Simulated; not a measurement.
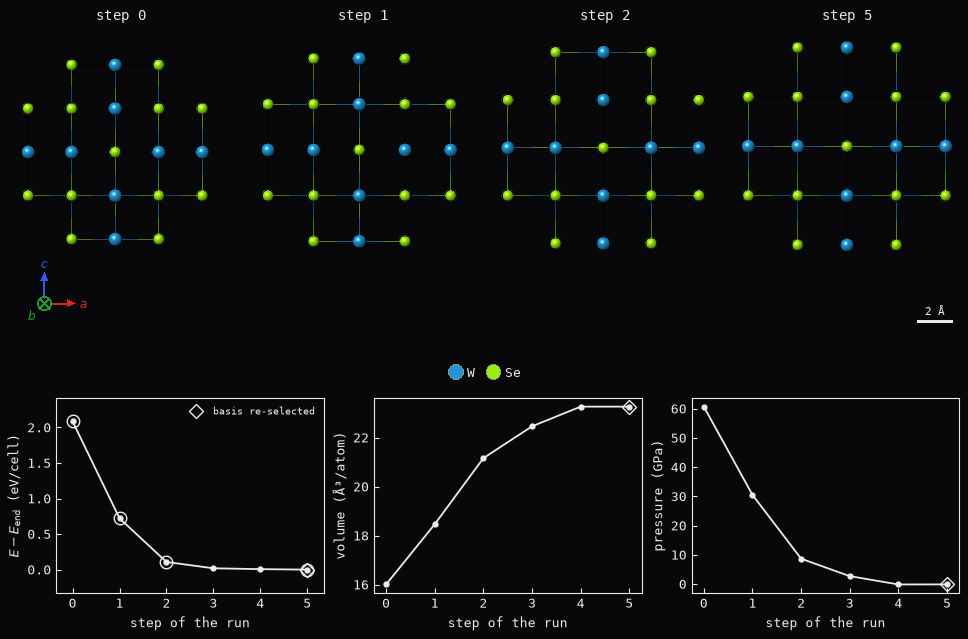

Frames of a relaxation of solid WSe (built on the rock salt type) (coarse preliminary run), marked on the history of the run. Style: ball-and-stick. Shown: the conventional cell (4 times the calculation's cell), along the b axis. Lengths and directions refer to the drawn axes.

Theory: DFT r2SCAN+U, scalar-relativistic, plane waves, PAW. Set-up: plane-wave cutoff 500 eV; k-point mesh 6 × 6 × 6; occupations gaussian; smearing width 0.1 eV; U W 6.2 eV; collinear spin; cell and atoms relaxed; force threshold 0.05 eV/Å; at most 80 steps.

Describe the path.

No atom moves by more than 0.005 Å relative to the cell. Cell: a = b = c 5.041 → 5.710 Å (+13.3 %). Volume +45.3 %. Near-neighbour distances that change, for instance: Se–W 2.520 → 2.855 Å. The space group stays Fm-3m (No. 225). Over 4 accepted moves (5 points after the start) the energy falls by 2.085 eV per cell of the calculation. All forces vanish by symmetry, so only the cell relaxes. Pressure: 60.71 GPa at the start and −0.12 GPa at the end. The SCF was repeated once at an unchanged geometry on a basis and grid sized afresh for the cell, which shifted the energy by 6.8 meV per cell of the calculation at most. Energy changes below include the shifts from bases selected anew. From step 0 to 1: volume +15.3 %, energy −1.363 eV per cell of the calculation. From step 1 to 2: volume +14.6 %, energy −0.614 eV per cell of the calculation. From step 2 to 5: volume +9.9 %, energy −0.107 eV per cell of the calculation.

The r2SCAN+U cell relaxation behind this (2 atoms in its input) needed 39 s (wall time) on one thread of virtual AMD Turin (Zen 5), with a peak memory of 0.54 GiB. The command was `dft run input.yaml --threads 1 --pin off --max-ram 2560MiB --backend cpu --events-out ev --progress --plain --runs-dir out`. The host was shared with other jobs. The program was a development build.
